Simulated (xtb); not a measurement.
# C2H5Cl3Sn (ethyltin trichloride) at GFN2-xTB

We compute energy and gradient of C2H5Cl3Sn (ethyltin trichloride). 

Program for the calculation: xtb 6.7.1 later snapshot.

7 further runs of the same task are left out: 7 set aside as unsound or not needed.

## (1) The structure to begin with

The species is C2H5Cl3Sn (11 atoms), meant as a singlet with charge 0. As SMILES, `C[CH2][Sn]([Cl])([Cl])[Cl]`. The shape was relaxed beforehand at GFN2-xTB.

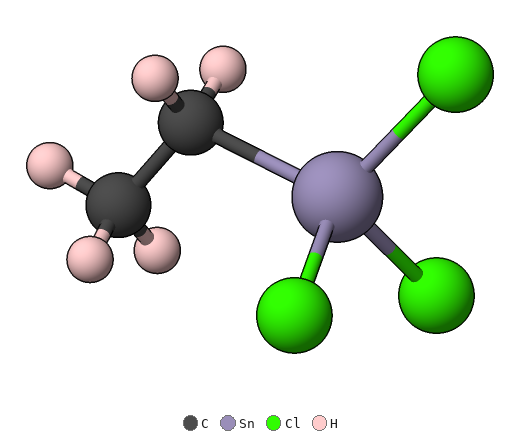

Viewed from a chosen angle; carbon dark grey, tin purple, chlorine green, hydrogen pink.

## (2) Energy and forces at GFN2-xTB

struc.xyz reads:

```xyz
11
start
C      0.70804    -1.41854     0.30798
C      0.06261    -0.20760     0.91492
Sn    -0.60966     1.27519    -0.68089
Cl    -2.15582     0.33687    -2.17126
Cl     1.17105     2.01516    -2.01274
Cl    -1.62666     3.21136     0.16373
H      1.59639    -1.15519    -0.26185
H      0.01999    -1.95571    -0.34106
H      1.01033    -2.09323     1.11096
H      0.74026     0.37142     1.53563
H     -0.85133    -0.43664     1.45528
```

On the command line:

```bash
$ xtb struc.xyz --acc 0.01 --grad > run.log 2> xtb.err
```

What it wrote:

```text
* xtb version 6.7.1
   ID    Z sym.   atoms
    1    6 C      1, 2
    2   50 Sn     3
    3   17 Cl     4-6
    4    1 H      7-11

           -------------------------------------------------
          |                Calculation Setup                |
           -------------------------------------------------

          program call               : xtb struc.xyz --acc 0.01 --grad
          coordinate file            : struc.xyz
          omp threads                :                     1

           -------------------------------------------------
          |                 G F N 2 - x T B                 |
           -------------------------------------------------

      * Hamiltonian:
        H0-scaling (s, p, d)           1.850000    2.230000    2.230000
        zeta-weighting                 0.500000
      * Dispersion:
        s8                             2.700000
        a1                             0.520000
        a2                             5.000000
        s9                             5.000000
      * Repulsion:
        kExp                           1.500000    1.000000
        rExp                           1.000000
      * Coulomb:
        alpha                          2.000000
        third order                    shell-resolved
        anisotropic                    true
        a3                             3.000000
        a5                             4.000000
        cn-shift                       1.200000
        cn-exp                         4.000000
        max-rad                        5.000000

          ...................................................
          :                      SETUP                      :
          :.................................................:
          :  # basis functions                  53          :
          :  # atomic orbitals                  49          :
          :  # shells                           21          :
          :  # electrons                        38          :
          :  max. iterations                   250          :
          :  Hamiltonian                  GFN2-xTB          :
          :  restarted?                      false          :
          :  GBSA solvation                  false          :
          :  PC potential                    false          :
          :  electronic temp.          300.0000000     K    :
          :  accuracy                    0.0100000          :
          :  -> integral cutoff          0.4500000E+02      :
          :  -> integral neglect         0.1000000E-09      :
          :  -> SCF convergence          0.1000000E-07 Eh   :
          :  -> wf. convergence          0.1000000E-05 e    :
          :  Broyden damping             0.4000000          :
          :  net charge                          0          :
          :  unpaired electrons                  0          :
          ...................................................

 iter      E             dE          RMSdq      gap      omega  full diag
   1    -21.9182871 -0.219183E+02  0.628E+00    3.17       0.0  T
   2    -21.2450070  0.673280E+00  0.117E+01    3.73       1.0  T
   3    -22.6126221 -0.136762E+01  0.596E+00    2.83       1.0  T
   4    -22.7101027 -0.974806E-01  0.420E+00    2.72       1.0  T
   5    -22.7886801 -0.785774E-01  0.115E+00    2.74       1.0  T
   6    -22.8008422 -0.121621E-01  0.814E-01    2.65       1.0  T
   7    -22.8028465 -0.200426E-02  0.463E-01    2.65       1.0  T
   8    -22.8034179 -0.571419E-03  0.605E-02    2.67       1.0  T
   9    -22.8034200 -0.207964E-05  0.490E-02    2.67       1.0  T
  10    -22.8034178  0.221788E-05  0.286E-02    2.67       1.1  T
  11    -22.8034247 -0.690457E-05  0.116E-02    2.67       2.6  T
  12    -22.8034256 -0.960333E-06  0.927E-03    2.67       3.3  T
  13    -22.8034263 -0.694003E-06  0.229E-03    2.67      13.1  T
  14    -22.8034263 -0.847999E-08  0.987E-04    2.67      30.6  T
  15    -22.8034263 -0.441862E-08  0.239E-04    2.67     126.2  T
  16    -22.8034263  0.445251E-09  0.310E-04    2.67      97.2  T
  17    -22.8034263 -0.676593E-09  0.936E-05    2.67     322.2  T
  18    -22.8034263 -0.396660E-10  0.395E-05    2.67     762.8  T
  19    -22.8034263  0.608225E-11  0.574E-05    2.67     525.2  T
  20    -22.8034263 -0.111555E-10  0.155E-05    2.67    1939.9  T
  21    -22.8034263 -0.873968E-12  0.537E-06    2.67    5618.8  T
  22    -22.8034263 -0.710543E-14  0.226E-06    2.67   13336.8  T

   *** convergence criteria satisfied after 22 iterations ***

         #    Occupation            Energy/Eh            Energy/eV
      -------------------------------------------------------------
         1        2.0000           -1.0583129             -28.7982
       ...           ...                  ...                  ...
        13        2.0000           -0.4574872             -12.4489
        14        2.0000           -0.4443706             -12.0919
        15        2.0000           -0.4442257             -12.0880
        16        2.0000           -0.4353085             -11.8453
        17        2.0000           -0.4351385             -11.8407
        18        2.0000           -0.4339495             -11.8084
        19        2.0000           -0.4288919             -11.6707 (HOMO)
        20                         -0.3308356              -9.0025 (LUMO)
        21                         -0.1207414              -3.2855
        22                         -0.1193304              -3.2471
        23                         -0.0956324              -2.6023
        24                         -0.0348363              -0.9479
       ...                                ...                  ...
        49                          0.7124842              19.3877
      -------------------------------------------------------------
                  HL-Gap            0.0980563 Eh            2.6682 eV
             Fermi-level           -0.3798638 Eh          -10.3366 eV

 SCC (total)                   0 d,  0 h,  0 min,  0.023 sec
 SCC setup                      ...        0 min,  0.000 sec (  0.453%)
 Dispersion                     ...        0 min,  0.000 sec (  0.234%)
 classical contributions        ...        0 min,  0.000 sec (  0.047%)
 integral evaluation            ...        0 min,  0.002 sec (  9.945%)
 iterations                     ...        0 min,  0.016 sec ( 68.737%)
 molecular gradient             ...        0 min,  0.005 sec ( 19.969%)
 printout                       ...        0 min,  0.000 sec (  0.545%)

         :::::::::::::::::::::::::::::::::::::::::::::::::::::
         ::                     SUMMARY                     ::
         :::::::::::::::::::::::::::::::::::::::::::::::::::::
         :: total energy             -22.695936652391 Eh    ::
         :: gradient norm              0.000059917431 Eh/a0 ::
         :: HOMO-LUMO gap              2.668248146116 eV    ::
         ::.................................................::
         :: SCC energy               -22.803384588967 Eh    ::
         :: -> isotropic ES           -0.001839497082 Eh    ::
         :: -> anisotropic ES          0.001359704306 Eh    ::
         :: -> anisotropic XC          0.005558443918 Eh    ::
         :: -> dispersion             -0.009900330269 Eh    ::
         :: repulsion energy           0.107447936576 Eh    ::
         :: add. restraining           0.000000000000 Eh    ::
         :: total charge              -0.000000000000 e     ::
         :::::::::::::::::::::::::::::::::::::::::::::::::::::

           -------------------------------------------------
          |                Property Printout                |
           -------------------------------------------------

    * Orbital Energies and Occupations

         #    Occupation            Energy/Eh            Energy/eV
      -------------------------------------------------------------
         1        2.0000           -1.0583129             -28.7982
       ...           ...                  ...                  ...
         7        2.0000           -0.5500542             -14.9677
         8        2.0000           -0.5298311             -14.4174
         9        2.0000           -0.5132129             -13.9652
        10        2.0000           -0.4855230             -13.2118
        11        2.0000           -0.4696076             -12.7787
        12        2.0000           -0.4685903             -12.7510
        13        2.0000           -0.4574872             -12.4489
        14        2.0000           -0.4443706             -12.0919
        15        2.0000           -0.4442257             -12.0880
        16        2.0000           -0.4353085             -11.8453
        17        2.0000           -0.4351385             -11.8407
        18        2.0000           -0.4339495             -11.8084
        19        2.0000           -0.4288919             -11.6707 (HOMO)
        20                         -0.3308356              -9.0025 (LUMO)
        21                         -0.1207414              -3.2855
        22                         -0.1193304              -3.2471
        23                         -0.0956324              -2.6023
        24                         -0.0348363              -0.9479
        25                         -0.0277980              -0.7564
        26                          0.0154708               0.4210
        27                          0.0155383               0.4228
        28                          0.0161046               0.4382
        29                          0.0172156               0.4685
        30                          0.0172978               0.4707
       ...                                ...                  ...
        49                          0.7124842              19.3877
      -------------------------------------------------------------
                  HL-Gap            0.0980563 Eh            2.6682 eV
             Fermi-level           -0.3798638 Eh          -10.3366 eV

     #   Z          covCN         q      C6AA      α(0)
     1   6          3.777    -0.109    22.610     6.775
     2   6          3.673    -0.072    22.135     6.743
     3  50          3.293     0.429   332.738    34.314
     4  17          0.806    -0.195   105.170    15.688
     5  17          0.806    -0.195   105.171    15.688
     6  17          0.806    -0.194   105.153    15.687
     7   1          0.925     0.064     2.157     2.297
     8   1          0.925     0.064     2.158     2.297
     9   1          0.924     0.073     2.057     2.243
    10   1          0.926     0.068     2.107     2.270
    11   1          0.926     0.068     2.107     2.270

 Mol. C6AA /au·bohr⁶  :       4287.483814
 Mol. C8AA /au·bohr⁸  :     227548.004616
 Mol. α(0) /au        :        106.270399

Wiberg/Mayer (AO) data.
largest (>0.10) Wiberg bond orders for each atom

 ---------------------------------------------------------------------------
     #   Z sym  total        # sym  WBO       # sym  WBO       # sym  WBO
 ---------------------------------------------------------------------------
     1   6      3.991 --     2      1.063     8      0.980     7      0.980
                             9      0.948
     2   6      3.976 --     1      1.063    11      0.969    10      0.969
                             3      0.427     5      0.182     4      0.182
                             6      0.177
     3  50      3.053 --     5      0.865     4      0.865     6      0.860
                             2      0.427
     4  17      1.265 --     3      0.865     2      0.182
     5  17      1.265 --     3      0.865     2      0.182
     6  17      1.247 --     3      0.860     2      0.177
     7   1      0.995 --     1      0.980
     8   1      0.995 --     1      0.980
     9   1      0.981 --     1      0.948
    10   1      0.995 --     2      0.969
    11   1      0.995 --     2      0.969
 ---------------------------------------------------------------------------

Topologies differ in total number of bonds
Writing topology from bond orders to xtbtopo.mol

molecular dipole:
                 x           y           z       tot (Debye)
 q only:        0.629      -1.359       1.204
   full:        0.653      -1.421       1.356       5.262
molecular quadrupole (traceless):
                xx          xy          yy          xz          yz          zz
 q only:        0.595       1.307      -1.621      -1.088       2.182       1.026
  q+dip:        0.596       1.787      -2.250      -0.802       1.586       1.654
   full:       -0.053       1.097      -1.785      -0.427       0.732       1.838

           -------------------------------------------------
          | TOTAL ENERGY              -22.695936652391 Eh   |
          | GRADIENT NORM               0.000059917431 Eh/α |
          | HOMO-LUMO GAP               2.668248146116 eV   |
           -------------------------------------------------

------------------------------------------------------------------------
------------------------------------------------------------------------
 total:
 * wall-time:     0 d,  0 h,  0 min,  0.034 sec
 *  cpu-time:     0 d,  0 h,  0 min,  0.034 sec
 * ratio c/w:     1.000 speedup
 SCF:
 * wall-time:     0 d,  0 h,  0 min,  0.023 sec
 *  cpu-time:     0 d,  0 h,  0 min,  0.023 sec
 * ratio c/w:     1.000 speedup
```

Standard error:

```text
normal termination of xtb
```

It took 0.046 s on 1 thread of Arm Neoverse N1, shared host.

## (3) Summary of results

At GFN2-xTB:

| quantity | value |
| --- | --- |
| total energy | -22.69594 Eh |
| dipole moment | 5.26 D |
| HOMO energy | -11.67 eV |
| LUMO energy | -9.00 eV |
| HOMO–LUMO gap | 2.67 eV |
| dispersion energy | -25.99 kJ/mol |
| largest force on an atom | 0.002 eV/Å |
| mean polarisability (D4 model) | 106.3 bohr³ |
